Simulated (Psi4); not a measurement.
Property calculation, with input and output: SF6

- system: SF6, SMILES FS(F)(F)(F)(F)F
- method: r2SCAN/6-311+G**, RKS (Psi4 1.11)

The geometry comes from this level: PBE0-D4/def2-TZVP.

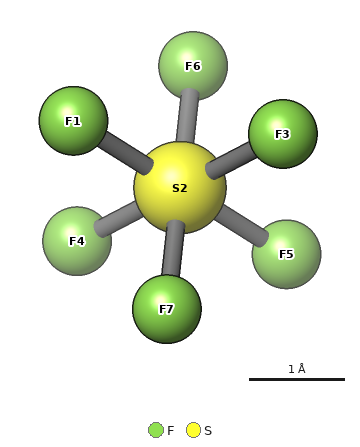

The structure as given in the input (ball-and-stick view, seen at a tilt; atoms are numbered from 1 in the order of the input).

### Input file (job.in)
```
memory 1600 MB

molecule mol {
  F     -0.566040    -1.308390     0.646140
  S      0.000000     0.000000     0.000000
  F      1.164640     0.012530     1.045590
  F     -1.164600    -0.012550    -1.045640
  F      0.565990     1.308430    -0.646120
  F     -0.879260     0.858880     0.969040
  F      0.879260    -0.858900    -0.969010
  units angstrom
  symmetry c1
}

set {
  basis                6-311+G**
  puream               true
  scf_type             df
  dft_radial_points    150
  dft_spherical_points 974
}

energy_value, wavefunction = energy('r2scan', return_wfn=True)
oeprop(wavefunction, 'DIPOLE', 'QUADRUPOLE', 'MULLIKEN_CHARGES', 'LOWDIN_CHARGES')
```

Hardware: 1 thread of Intel Xeon (Granite Rapids), 64 GiB of memory available, shared host.

Run as:
```bash
psi4 -i job.in -o job.out -n 1
```

### Output
```
Psi4 1.11 release

   => Loading Basis Set <=

    Name: 6-311+G**
    Role: ORBITAL
    Keyword: BASIS

         ---------------------------------------------------------
                                   SCF
                              RKS Reference
                        1 Threads,   1525 MiB Core
         ---------------------------------------------------------

  ==> Geometry <==

    Molecular point group: c1
    Full point group: C1

    Geometry (in Angstrom), charge = 0, multiplicity = 1:

       Center              X                  Y                   Z               Mass
    ------------   -----------------  -----------------  -----------------  -----------------
         F           -0.566038698405    -1.308390000000     0.646140000000    18.998403162730
         S            0.000001301595     0.000000000000     0.000000000000    31.972071174400
         F            1.164641301595     0.012530000000     1.045590000000    18.998403162730
         F           -1.164598698405    -0.012550000000    -1.045640000000    18.998403162730
         F            0.565991301595     1.308430000000    -0.646120000000    18.998403162730
         F           -0.879258698405     0.858880000000     0.969040000000    18.998403162730
         F            0.879261301595    -0.858900000000    -0.969010000000    18.998403162730

  Running in c1 symmetry.

  Rotational constants: A =      0.09055  B =      0.09055  C =      0.09055 [cm^-1]
  Rotational constants: A =   2714.62848  B =   2714.62510  C =   2714.61340 [MHz]
  Nuclear repulsion =  565.564093798421709

  Charge       = 0
  Multiplicity = 1
  Electrons    = 70
  Nalpha       = 35
  Nbeta        = 35

  ==> Algorithm <==

  SCF Algorithm Type is DF.
  DIIS enabled.
  MOM disabled.
  Fractional occupation disabled.
  Guess Type is SAD.
  Energy threshold   = 1.00e-06
  Density threshold  = 1.00e-06
  Integral threshold = 1.00e-12

  ==> Primary Basis <==

  Basis Set: 6-311+G**
    Blend: 6-311+G**
    Number of shells: 74
    Number of basis functions: 162
    Number of Cartesian functions: 169
    Spherical Harmonics?: true
    Max angular momentum: 2

  ==> DFT Potential <==

   => LibXC <=

    Version 7.1.2

   => Composite Functional: R2SCAN <=

    r2SCAN Meta-GGA XC Functional  (0.1021/acs.jpclett.0c02405)

    Deriv               =              1
    GGA                 =           TRUE
    Meta                =           TRUE

    Exchange Hybrid     =          FALSE
    MP2 Hybrid          =          FALSE

   => Exchange Functionals <=

    1.0000   XC_MGGA_X_R2SCAN

   => Correlation Functionals <=

    1.0000   XC_MGGA_C_R2SCAN

   => LibXC Density Thresholds  <==

    XC_MGGA_C_R2SCAN:  1.00E-15
    XC_MGGA_X_R2SCAN:  1.00E-11

   => Molecular Quadrature <=

    Radial Scheme          =       TREUTLER
    Pruning Scheme         =           NONE
    Nuclear Scheme         =       TREUTLER

    Blocking Scheme        =         OCTREE
    BS radius alpha        =              1
    Pruning alpha          =              1
    Radial Points          =            150
    Spherical Points       =            974
    Total Points           =         973838
    Total Blocks           =           6491
    Max Points             =            256
    Max Functions          =            147
    Weights Tolerance      =       1.00E-15

   => Loading Basis Set <=

    Name: (6-311+G** AUX)
    Role: JKFIT
    Keyword: DF_BASIS_SCF

  ==> Integral Setup <==

  DFHelper Memory: AOs need 0.153 GiB; user supplied 0.153 GiB.
  SCF_SUBTYPE=INCORE selected. In-core MEM_DF algorithm will be used.
  Using in-core AOs.

  ==> MemDFJK: Density-Fitted J/K Matrices <==

    J tasked:                   Yes
    K tasked:                    No
    wK tasked:                   No
    Memory [MiB]:               156
    Algorithm:                 Core
    Schwarz Cutoff:           1E-12
    Mask sparsity (%):       5.1593
    Fitting Condition:        1E-10

   => Auxiliary Basis Set <=

  Basis Set: (6-311+G** AUX)
    Blend: HEAVY-AUG-CC-PVTZ-JKFIT
    Number of shells: 222
    Number of basis functions: 770
    Number of Cartesian functions: 966
    Spherical Harmonics?: true
    Max angular momentum: 4

  Cached 11.1% of DFT collocation blocks in 0.855 [GiB].

  Minimum eigenvalue in the overlap matrix is 2.0488619205E-04.
  Reciprocal condition number of the overlap matrix is 2.2955291070E-05.
    Using symmetric orthogonalization.

  ==> Pre-Iterations <==

  SCF Guess: Superposition of Atomic Densities via on-the-fly atomic UHF (no occupation information).

   -------------------------
    Irrep   Nso     Nmo
   -------------------------
     A        162     162
   -------------------------
    Total     162     162
   -------------------------

  ==> Iterations <==

                           Total Energy        Delta E     RMS |[F,P]|

   @DF-RKS iter SAD:  -997.67907023507405   -9.97679e+02   0.00000e+00
   @DF-RKS iter   1:  -996.80607935477281    8.72991e-01   5.80141e-03 DIIS/ADIIS
   @DF-RKS iter   2:  -996.39236816497782    4.13711e-01   9.39598e-03 DIIS/ADIIS
   @DF-RKS iter   3:  -997.05087813594878   -6.58510e-01   5.15609e-04 DIIS/ADIIS
   @DF-RKS iter   4:  -997.05196634243191   -1.08821e-03   1.44179e-04 DIIS/ADIIS
   @DF-RKS iter   5:  -997.05213899651676   -1.72654e-04   2.50428e-05 DIIS
   @DF-RKS iter   6:  -997.05214301010153   -4.01358e-06   1.82909e-06 DIIS
   @DF-RKS iter   7:  -997.05214303600030   -2.58988e-08   1.04644e-07 DIIS
  Energy and wave function converged.

  ==> Post-Iterations <==

   Electrons on quadrature grid:
      Ntotal   =   69.9999999334 ; deviation = -6.658e-08

    Orbital Energies [Eh]
    ---------------------

    Doubly Occupied:

       1A    -88.969361     2A    -24.566177     3A    -24.566167
       4A    -24.566165     5A    -24.566160     6A    -24.566150
       7A    -24.566145     8A     -8.244794     9A     -6.190402
      10A     -6.190401    11A     -6.190401    12A     -1.400182
      13A     -1.272820    14A     -1.272818    15A     -1.272814
      16A     -1.219783    17A     -1.219780    18A     -0.799435
      19A     -0.654409    20A     -0.654409    21A     -0.654407
      22A     -0.538890    23A     -0.538887    24A     -0.538886
      25A     -0.516589    26A     -0.516587    27A     -0.451338
      28A     -0.451337    29A     -0.451337    30A     -0.445259
      31A     -0.445258    32A     -0.445257    33A     -0.405516
      34A     -0.405515    35A     -0.405514

    Virtual:

      36A     -0.107047    37A      0.045464    38A      0.052148
      39A      0.052150    40A      0.052150    41A      0.081022
      42A      0.081025    43A      0.081026    44A      0.215095
      45A      0.215095    46A      0.228395    47A      0.228397
      48A      0.228397    49A      0.259200    50A      0.259202
      51A      0.259202    52A      0.263372    53A      0.312578
      54A      0.312579    55A      0.312579    56A      0.312876
      57A      0.312878    58A      0.312878    59A      0.391533
      60A      0.414861    61A      0.414861    62A      0.414862
      63A      0.460174    64A      0.460176    65A      0.485494
      66A      0.485494    67A      0.485496    68A      0.508360
      69A      0.508361    70A      0.508361    71A      0.635784
      72A      0.635787    73A      0.635787    74A      0.917744
      75A      0.917746    76A      1.015940    77A      1.190321
      78A      1.190323    79A      1.190324    80A      1.222778
      81A      1.222779    82A      1.222782    83A      1.258516
      84A      1.258518    85A      1.258520    86A      1.308521
      87A      1.308523    88A      1.380853    89A      1.480913
      90A      1.480914    91A      1.480916    92A      1.567614
      93A      1.567616    94A      1.567619    95A      1.843968
      96A      1.843977    97A      1.843979    98A      1.909469
      99A      1.909471   100A      2.205566   101A      2.205567
     102A      2.205572   103A      2.642264   104A      3.646766
     105A      3.646768   106A      3.646769   107A      3.664644
     108A      3.664646   109A      3.664646   110A      3.689555
     111A      3.690046   112A      3.690049   113A      3.690955
     114A      3.694570   115A      3.694572   116A      3.694574
     117A      3.705084   118A      3.705086   119A      3.705089
     120A      3.773132   121A      3.773135   122A      3.821686
     123A      3.821687   124A      3.821687   125A      3.824003
     126A      3.824005   127A      3.824006   128A      4.119589
     129A      4.314616   130A      4.314624   131A      4.314627
     132A      4.319496   133A      4.319500   134A      6.170739
     135A      6.170740   136A      6.170740   137A      6.227771
     138A      6.227774   139A      6.227774   140A      6.269660
     141A      6.299124   142A      6.299126   143A      6.299129
     144A      6.415511   145A      6.415513   146A      6.435687
     147A      6.435689   148A      6.435690   149A      6.548491
     150A      6.548493   151A      6.548495   152A      8.029957
     153A     17.313128   154A     17.313131   155A     17.313133
     156A     66.829666   157A     66.829669   158A     66.933662
     159A     66.933665   160A     66.933666   161A     67.069400
     162A    189.288957

    Final Occupation by Irrep:
              A
    DOCC [    35 ]
    NA   [    35 ]
    NB   [    35 ]

  @DF-RKS Final Energy:  -997.05214303600030

   => Energetics <=

    Nuclear Repulsion Energy =            565.5640937984217089
    One-Electron Energy =               -2508.1349240555032338
    Two-Electron Energy =                1034.0507615563931267
    DFT Exchange-Correlation Energy =     -88.5320743353119042
    Empirical Dispersion Energy =           0.0000000000000000
    VV10 Nonlocal Energy =                  0.0000000000000000
    Total Energy =                       -997.0521430360003023

Computation Completed

Properties will be evaluated at   0.000000,   0.000000,   0.000000 [a0]

Properties computed using the SCF density matrix

 Multipole Moments:

 ------------------------------------------------------------------------------------
     Multipole            Electronic (a.u.)      Nuclear  (a.u.)        Total (a.u.)
 ------------------------------------------------------------------------------------

 L = 1.  Multiply by 2.5417464519 to convert [e a0] to [Debye]
 Dipole X            :          0.0000038            0.0000021            0.0000059
 Dipole Y            :          0.0000019            0.0000000            0.0000019
 Dipole Z            :         -0.0000001            0.0000000           -0.0000001
 Magnitude           :                                                    0.0000062

 ------------------------------------------------------------------------------------

	total time  =         73 seconds =       1.22 minutes

Properties will be evaluated at   0.000000,   0.000000,   0.000000 [a0]
OEProp: No title given, name of density matrix used for the following properties is 'SCF density'

 Multipole Moments:

 ------------------------------------------------------------------------------------
     Multipole            Electronic (a.u.)      Nuclear  (a.u.)        Total (a.u.)
 ------------------------------------------------------------------------------------

 L = 1.  Multiply by 2.5417464519 to convert [e a0] to [Debye]
 Dipole X            :          0.0000038            0.0000021            0.0000059
 Dipole Y            :          0.0000019            0.0000000            0.0000019
 Dipole Z            :         -0.0000001            0.0000000           -0.0000001
 Magnitude           :                                                    0.0000062

 L = 2.  Multiply by 1.3450342976 to convert [e a0^2] to [Debye ang]
 Quadrupole XX       :       -189.9183239          157.4718021          -32.4465218
 Quadrupole XY       :          0.0002588           -0.0002315            0.0000274
 Quadrupole XZ       :          0.0000323           -0.0000034            0.0000289
 Quadrupole YY       :       -189.9167619          157.4702040          -32.4465579
 Quadrupole YZ       :          0.0003432           -0.0003252            0.0000181
 Quadrupole ZZ       :       -189.9179181          157.4713703          -32.4465478
 Traceless XX        :         -0.0006559            0.0006766            0.0000207
 Traceless YY        :          0.0009060           -0.0009214           -0.0000154
 Traceless ZZ        :         -0.0002501            0.0002449           -0.0000053

 ------------------------------------------------------------------------------------
  Mulliken Charges: (a.u.)
   Center  Symbol    Alpha    Beta     Spin     Total
       1     F     4.46267  4.46267  0.00000  0.07466
       2     S     8.22400  8.22400  0.00000 -0.44801
       3     F     4.46266  4.46266  0.00000  0.07468
       4     F     4.46266  4.46266  0.00000  0.07467
       5     F     4.46267  4.46267  0.00000  0.07467
       6     F     4.46267  4.46267  0.00000  0.07467
       7     F     4.46267  4.46267  0.00000  0.07466

   Total alpha = 35.00000, Total beta = 35.00000, Total charge =  0.00000

  Lowdin Charges: (a.u.)
   Center  Symbol    Alpha    Beta     Spin     Total
       1     F     4.64143  4.64143  0.00000 -0.28285
       2     S     7.15144  7.15144  0.00000  1.69711
       3     F     4.64142  4.64142  0.00000 -0.28285
       4     F     4.64142  4.64142  0.00000 -0.28285
       5     F     4.64143  4.64143  0.00000 -0.28285
       6     F     4.64143  4.64143  0.00000 -0.28285
       7     F     4.64143  4.64143  0.00000 -0.28285

  Total alpha = 35.00000, Total beta = 35.00000, Total charge = -0.00000

    Psi4 run time: 0:01:13.19
```

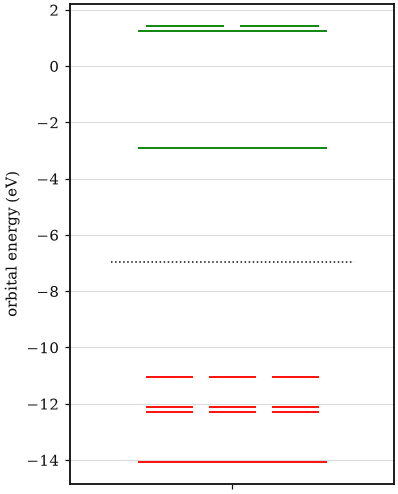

Orbital energies near the frontier; the dotted line parts filled from empty levels, and levels within 0.02 eV of each other stand side by side. Highest filled −11.03 eV, lowest empty −2.91 eV, 8.12 eV apart.

### Results in brief

```csv
quantity,value
outcome,converged
total energy,−997.052143 hartree
basis functions,162
HOMO,−11.03 eV
LUMO,−2.91 eV
dipole moment,0.00 D
wall time,75 s
peak memory,1.3 GiB
```
